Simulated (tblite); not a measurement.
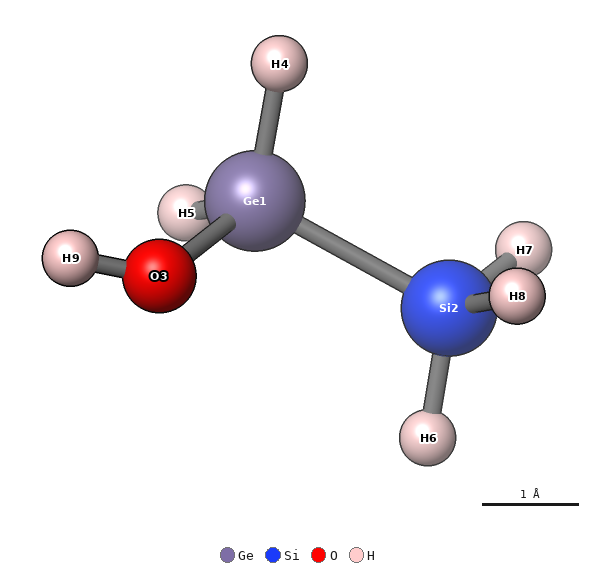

The starting structure (ball-and-stick view, seen at a tilt; atoms are numbered from 1 in the order of the input). Sticks mark near contacts.

**GeSiH₆O: geometry relaxation**

System: GeSiH₆O, SMILES [OH][GeH2][SiH3].
Method: GFN2-xTB geometry optimisation, gas phase (tblite 0.8.0).

## What the program printed
```
step      E/eV     max force
  0    -293.74984    1.341
  1    -293.83491    0.763
  2    -293.89781    0.548
  3    -293.91533    0.548
  4    -293.94366    0.702
  5    -293.97561    0.832
  6    -294.01014    0.597
  7    -294.02576    0.392
  8    -294.03256    0.247
  9    -294.03611    0.224
 10    -294.03940    0.293
 11    -294.04297    0.263
 12    -294.04532    0.145
 13    -294.04626    0.078
 14    -294.04680    0.086
 15    -294.04753    0.121
 16    -294.04852    0.146
 17    -294.04945    0.117
 18    -294.04999    0.055
 19    -294.05028    0.041
 20    -294.05054    0.055
 21    -294.05094    0.086
 22    -294.05155    0.106
 23    -294.05239    0.101
 24    -294.05325    0.115
 25    -294.05382    0.089
 26    -294.05416    0.052
 27    -294.05439    0.044
 28    -294.05457    0.036
 29    -294.05470    0.036
 30    -294.05478    0.024
 31    -294.05485    0.023
 32    -294.05493    0.029
 33    -294.05504    0.040
 34    -294.05515    0.034
 35    -294.05521    0.017
 36    -294.05523    0.011
 37    -294.05523    0.009
 38    -294.05525    0.011
 39    -294.05526    0.011
 40    -294.05527    0.009
 41    -294.05527    0.004
```

## Trajectory as extended XYZ (Å, eV, eV/Å), 12 of the 42 frames kept, from step=0 to step=41
```
9
Properties=species:S:1:pos:R:3:forces:R:3 step=0 energy=-293.74984
Ge    1.0610   -0.9836    1.2610   -0.6810  -0.1630  -1.0870
Si   -0.9178    0.2246    1.4103    0.9990  -0.2070   0.2050
O     1.2705   -1.5441   -0.4972   -0.0610   0.2410   1.0000
H     2.2020   -0.1005    1.6451    0.6360  -0.1550   0.0470
H     0.9671   -2.1755    2.1925    0.4660  -0.2220  -0.0750
H    -2.0010   -0.5921    1.0442   -1.1140  -0.6840  -0.3000
H    -1.0795    0.6631    2.7764   -0.0830   0.1310   0.4010
H    -0.8464    1.3641    0.5703   -0.0560   0.8520  -0.5570
H     1.9294   -2.1821   -0.7817   -0.1060   0.2070   0.3670
9
Properties=species:S:1:pos:R:3:forces:R:3 step=4 energy=-293.94366
Ge    1.0417   -0.9966    1.2061   -0.0160   0.2740   0.6460
Si   -0.9115    0.2244    1.3963   -0.2900   0.1020  -0.1000
O     1.2637   -1.5300   -0.4260   -0.1640   0.0100  -0.3110
H     2.2518   -0.1436    1.6379    0.0960  -0.3210  -0.1150
H     1.0258   -2.1929    2.1689    0.2830  -0.0640  -0.1820
H    -2.0627   -0.6184    1.0327    0.0480   0.1720   0.0460
H    -1.0825    0.6680    2.7959    0.0170  -0.0760  -0.2390
H    -0.8565    1.4169    0.5402   -0.0990  -0.0660   0.0750
H     1.9156   -2.1539   -0.7311    0.1250  -0.0310   0.1790
9
Properties=species:S:1:pos:R:3:forces:R:3 step=7 energy=-294.02576
Ge    1.0337   -0.9720    1.2529   -0.2130   0.1180   0.0800
Si   -0.9708    0.2488    1.3614    0.3480  -0.0980   0.1510
O     1.2281   -1.5141   -0.4032   -0.1190   0.0040  -0.2110
H     2.3182   -0.2437    1.6104    0.1450   0.0420   0.0050
H     1.1343   -2.2218    2.1135    0.0300  -0.1200   0.0460
H    -2.1092   -0.6088    1.0311   -0.0190   0.1000  -0.0490
H    -1.0833    0.6595    2.7715   -0.1000   0.0230  -0.1430
H    -0.8851    1.4518    0.5273   -0.1080  -0.0950   0.0210
H     1.9194   -2.1260   -0.6441    0.0370   0.0250   0.1000
9
Properties=species:S:1:pos:R:3:forces:R:3 step=11 energy=-294.04297
Ge    1.0297   -0.9701    1.2590    0.2300  -0.1220  -0.0310
Si   -0.9479    0.2399    1.3682   -0.1260   0.0250  -0.0180
O     1.2054   -1.5095   -0.4183   -0.0110  -0.0080   0.0740
H     2.3421   -0.2525    1.6053   -0.0340  -0.0260  -0.0410
H     1.1507   -2.2390    2.1102   -0.0090   0.0040  -0.0320
H    -2.1096   -0.5870    1.0243    0.0640   0.0530  -0.0260
H    -1.1007    0.6663    2.7580   -0.0560   0.0530   0.0660
H    -0.9047    1.4388    0.5292   -0.0150  -0.0480  -0.0160
H     1.9204   -2.1130   -0.6151   -0.0440   0.0680   0.0230
9
Properties=species:S:1:pos:R:3:forces:R:3 step=15 energy=-294.04753
Ge    1.0450   -0.9770    1.2635   -0.1060   0.0460   0.0380
Si   -0.9484    0.2398    1.3724    0.0600  -0.0020   0.0450
O     1.1933   -1.5079   -0.4120   -0.0050  -0.0050   0.0250
H     2.3538   -0.2638    1.5956    0.0470   0.0100  -0.0190
H     1.1623   -2.2491    2.1022    0.0050  -0.0310   0.0060
H    -2.1078   -0.5759    1.0155    0.0030  -0.0270  -0.0300
H    -1.1159    0.6761    2.7605   -0.0350   0.0260   0.0140
H    -0.9145    1.4311    0.5243    0.0180  -0.0170  -0.0220
H     1.9176   -2.0996   -0.6012    0.0120   0.0010  -0.0570
9
Properties=species:S:1:pos:R:3:forces:R:3 step=19 energy=-294.05028
Ge    1.0447   -0.9767    1.2769    0.0120  -0.0210  -0.0150
Si   -0.9444    0.2418    1.3870   -0.0320   0.0070  -0.0180
O     1.1860   -1.5104   -0.4001   -0.0300   0.0090  -0.0100
H     2.3650   -0.2667    1.5831    0.0060  -0.0090   0.0130
H     1.1650   -2.2603    2.0994    0.0110   0.0040   0.0330
H    -2.0974   -0.5741    1.0022    0.0260  -0.0240   0.0170
H    -1.1367    0.6918    2.7692   -0.0140   0.0040  -0.0250
H    -0.9130    1.4172    0.5157    0.0400  -0.0010   0.0090
H     1.9161   -2.0885   -0.6124   -0.0200   0.0310  -0.0040
9
Properties=species:S:1:pos:R:3:forces:R:3 step=22 energy=-294.05155
Ge    1.0422   -0.9798    1.2789    0.0880   0.0080   0.0580
Si   -0.9459    0.2429    1.3891    0.0350  -0.0260  -0.0080
O     1.1753   -1.5091   -0.3987   -0.0300   0.0010  -0.0160
H     2.3723   -0.2691    1.5821   -0.0690  -0.0460  -0.0050
H     1.1687   -2.2640    2.1078    0.0050   0.0340  -0.0030
H    -2.0879   -0.5813    1.0009   -0.0300  -0.0410  -0.0010
H    -1.1488    0.6991    2.7660   -0.0100   0.0070   0.0010
H    -0.9015    1.4119    0.5142    0.0260   0.0380  -0.0210
H     1.9109   -2.0767   -0.6195   -0.0160   0.0240  -0.0050
9
Properties=species:S:1:pos:R:3:forces:R:3 step=26 energy=-294.05416
Ge    1.0482   -0.9843    1.2961   -0.0340   0.0060   0.0050
Si   -0.9434    0.2412    1.3919    0.0330  -0.0220  -0.0130
O     1.1436   -1.5053   -0.3908   -0.0030   0.0090   0.0510
H     2.3821   -0.2876    1.5761    0.0020   0.0010   0.0030
H     1.1833   -2.2680    2.1231   -0.0010   0.0180  -0.0130
H    -2.0714   -0.6042    0.9959    0.0100   0.0230   0.0020
H    -1.1807    0.7185    2.7584    0.0160  -0.0190  -0.0330
H    -0.8710    1.4051    0.5058   -0.0070  -0.0250   0.0120
H     1.8946   -2.0416   -0.6357   -0.0150   0.0090  -0.0140
9
Properties=species:S:1:pos:R:3:forces:R:3 step=30 energy=-294.05478
Ge    1.0477   -0.9847    1.3014    0.0220   0.0010   0.0090
Si   -0.9382    0.2373    1.3904   -0.0150   0.0050  -0.0040
O     1.1363   -1.5037   -0.3831   -0.0070  -0.0010  -0.0030
H     2.3827   -0.2903    1.5761    0.0070   0.0110   0.0080
H     1.1850   -2.2658    2.1252   -0.0020  -0.0140   0.0120
H    -2.0666   -0.6054    0.9951   -0.0080   0.0020  -0.0110
H    -1.1840    0.7190    2.7518    0.0170  -0.0100   0.0070
H    -0.8655    1.3999    0.5056   -0.0010  -0.0010  -0.0140
H     1.8879   -2.0325   -0.6417   -0.0120   0.0070  -0.0040
9
Properties=species:S:1:pos:R:3:forces:R:3 step=34 energy=-294.05515
Ge    1.0518   -0.9848    1.3096   -0.0230   0.0020   0.0070
Si   -0.9387    0.2359    1.3884    0.0320  -0.0130   0.0010
O     1.1261   -1.5019   -0.3756   -0.0090   0.0090  -0.0090
H     2.3886   -0.2903    1.5780    0.0030   0.0010   0.0070
H     1.1880   -2.2696    2.1307    0.0060   0.0060   0.0060
H    -2.0653   -0.6064    0.9894   -0.0130  -0.0040  -0.0090
H    -1.1829    0.7174    2.7494    0.0030   0.0010   0.0140
H    -0.8608    1.3949    0.4995   -0.0040   0.0050  -0.0110
H     1.8785   -2.0214   -0.6485    0.0050  -0.0070  -0.0050
9
Properties=species:S:1:pos:R:3:forces:R:3 step=37 energy=-294.05523
Ge    1.0513   -0.9846    1.3093    0.0000  -0.0040  -0.0030
Si   -0.9374    0.2349    1.3872   -0.0060   0.0040   0.0030
O     1.1267   -1.5013   -0.3765    0.0030   0.0030  -0.0020
H     2.3877   -0.2882    1.5803   -0.0050  -0.0060   0.0030
H     1.1871   -2.2686    2.1317    0.0070   0.0050   0.0030
H    -2.0673   -0.6053    0.9889    0.0040   0.0040  -0.0030
H    -1.1786    0.7147    2.7501    0.0010   0.0000   0.0020
H    -0.8623    1.3954    0.4987   -0.0010  -0.0050  -0.0020
H     1.8781   -2.0231   -0.6489   -0.0030   0.0000  -0.0010
9
Properties=species:S:1:pos:R:3:forces:R:3 step=41 energy=-294.05527
Ge    1.0508   -0.9853    1.3099    0.0020   0.0040  -0.0010
Si   -0.9376    0.2351    1.3877    0.0000   0.0000   0.0000
O     1.1259   -1.4999   -0.3766    0.0010   0.0000   0.0010
H     2.3871   -0.2897    1.5816   -0.0020   0.0000   0.0000
H     1.1897   -2.2677    2.1335    0.0020  -0.0040   0.0010
H    -2.0667   -0.6045    0.9870   -0.0010   0.0000   0.0000
H    -1.1780    0.7145    2.7508   -0.0010   0.0010  -0.0010
H    -0.8622    1.3937    0.4971    0.0000   0.0000   0.0010
H     1.8764   -2.0223   -0.6501   -0.0010  -0.0010  -0.0010
```

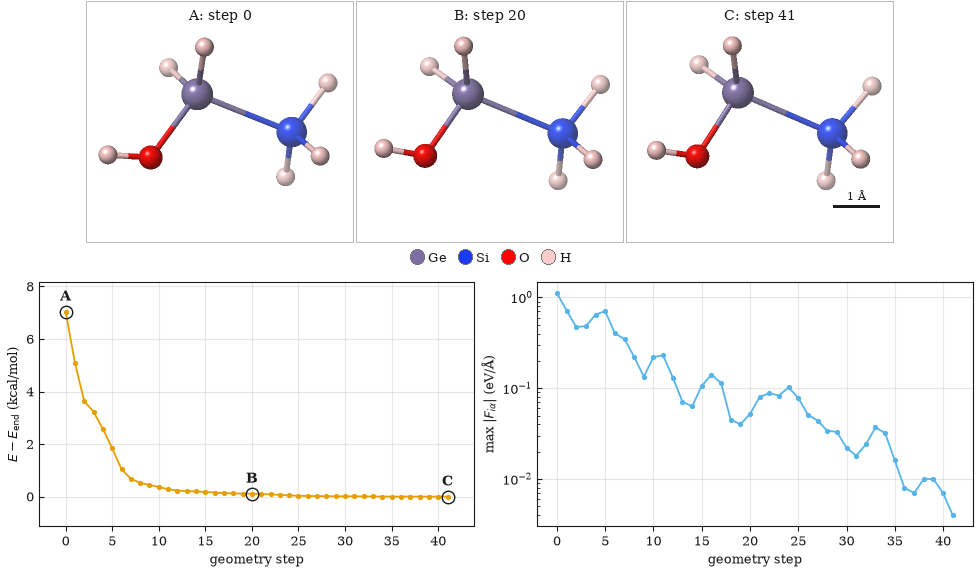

Frames of the relaxation (ball-and-stick view, seen at a tilt) above the curves, on which the letters mark them (steps are counted from 0).

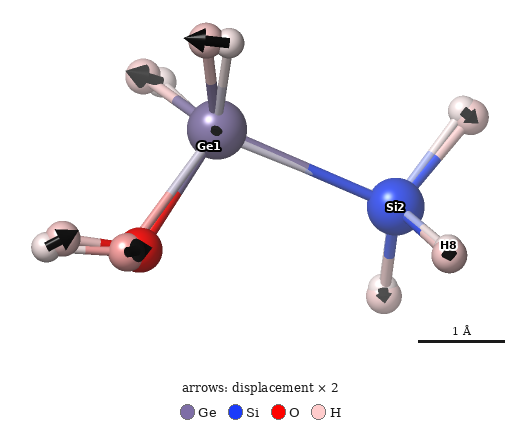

Start (faint) and end (solid) with the displacements as black arrows, magnified 2 times (ball-and-stick view, seen at a tilt). The two geometries are laid on each other by the best rigid fit. The atom that moves furthest after the best rigid fit is H4 (0.27 Å). Largest moves by element: H 0.27 Å, O 0.19 Å, Ge 0.05 Å, Si 0.03 Å. Distances before and after: Ge1–O3 1.857 → 1.765 Å, Si2–H6 1.405 → 1.463 Å, Si2–H8 1.417 → 1.463 Å, Ge1–H4 1.493 → 1.531 Å. Among the angles that change: Si2–Ge1–H5 108.5° → 119.8°, Si2–Ge1–H4 109.1° → 120.0°, H4–Ge1–H5 110.8° → 101.9°. After 41 geometry steps the energy has fallen by 7.04 kcal/mol. The largest force component goes from 1.1 to 0.004 eV/Å. (Atoms are counted from 1 in the order of the input.)

This output came from the following input.

## Input
```
{"job": {"kind": "relax", "xc": "GFN2-xTB", "basis": "xTB"}, "charge": 0, "multiplicity": 1}
Ge     1.060972    -0.983581     1.261046
Si    -0.917822     0.224642     1.410268
O      1.270488    -1.544081    -0.497240
H      2.202011    -0.100536     1.645102
H      0.967102    -2.175547     2.192516
H     -2.001013    -0.592112     1.044154
H     -1.079454     0.663071     2.776376
H     -0.846357     1.364086     0.570313
H      1.929402    -2.182082    -0.781750
```

The first line tells a small driver script what to run in tblite; the rest is the geometry in Å.

Launch command:
```bash
OMP_NUM_THREADS=1 python <driver script> task.json out
```

## Key numbers

```tsv
quantity	value
outcome	converged
total energy	−294.0553 eV
hardware	1 CPU thread, shared host
peak memory	0.18 GiB
```

Timing: the GFN2-xTB geometry optimisation behind this (9 atoms in its input) took 0.49 s on one thread of Arm Neoverse V2. The machine was shared with other jobs.
